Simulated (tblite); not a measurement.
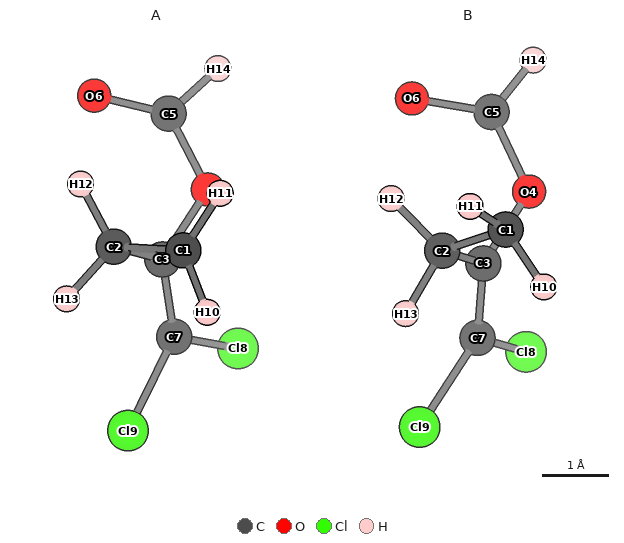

Two geometries of C5H5Cl2O2 (multiplicity 2), drawn at one scale. One is the start of a relaxation, the other its converged end. Style: ball-and-stick. Shown from a free direction.

These are results of tblite 0.8.0, GFN2-xTB geometry optimisation, gas phase, not measurements. 

**Which one is relaxed?**

Structure A is the relaxed one. After 166 geometry steps the energy has fallen by 19.8 kcal/mol. The largest move after the best rigid fit is that of H11, 1.20 Å. By element the largest moves are H 1.20 Å, Cl 0.46 Å, C 0.36 Å, O 0.15 Å. Some distances before and after: C5–O6 1.259 → 1.191 Å, C7–Cl9 1.769 → 1.711 Å, C2–H13 1.140 → 1.089 Å, O4–C5 1.378 → 1.333 Å. Bond angles that change, for instance: H10–C1–H11 106.6° → 118.5°, C2–C1–H11 109.6° → 120.3°, O4–C5–H14 118.0° → 107.4°. Groups turn about C2–C3 by about 20°.

Run time: the GFN2-xTB geometry optimisation behind this (14 atoms in its input) took 1.1 s of wall time on one thread of Arm Neoverse V2, with a peak memory of 0.18 GiB. The host was shared with other jobs, which can slow a run.
